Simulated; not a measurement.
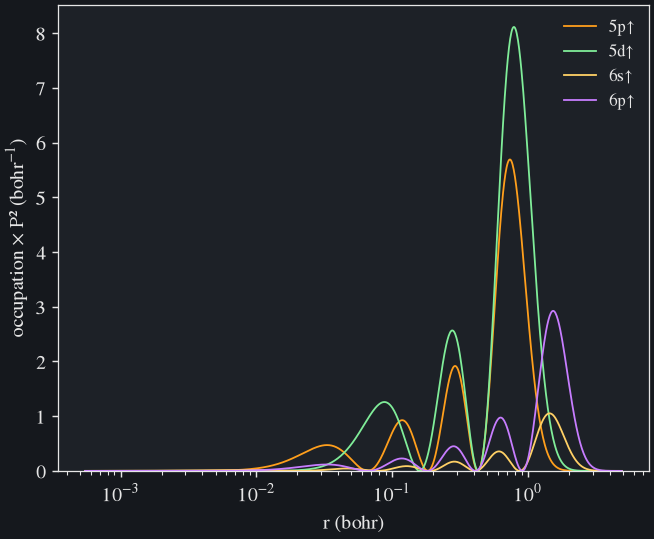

The uranium ion U⁹⁺ in the configuration [Xe] 4f14 5d10 6s2 6p3 (high spin). Theory: non-relativistic Kohn-Sham, PBE, spin-polarised, spherical densities, point nucleus (computed with the in-house radial solver).

The plot shows the radial probability densities P² of 6p up, 5p up, 6s up and 5d up, each times its occupation.

What does the plot show?

5p up: outer maximum at 0.736 bohr, ⟨r⟩ = 0.780 bohr, 3 nodes, eigenvalue −315.6 eV; 5d up: outer maximum at 0.789 bohr, ⟨r⟩ = 0.858 bohr, 2 nodes, eigenvalue −228.2 eV; 6s up: outer maximum at 1.44 bohr, ⟨r⟩ = 1.50 bohr, 5 nodes, eigenvalue −143.0 eV; 6p up: outer maximum at 1.53 bohr, ⟨r⟩ = 1.59 bohr, 4 nodes, eigenvalue −125.7 eV.

Timing: the run behind this took 0.25 s on one thread (processor not recorded).
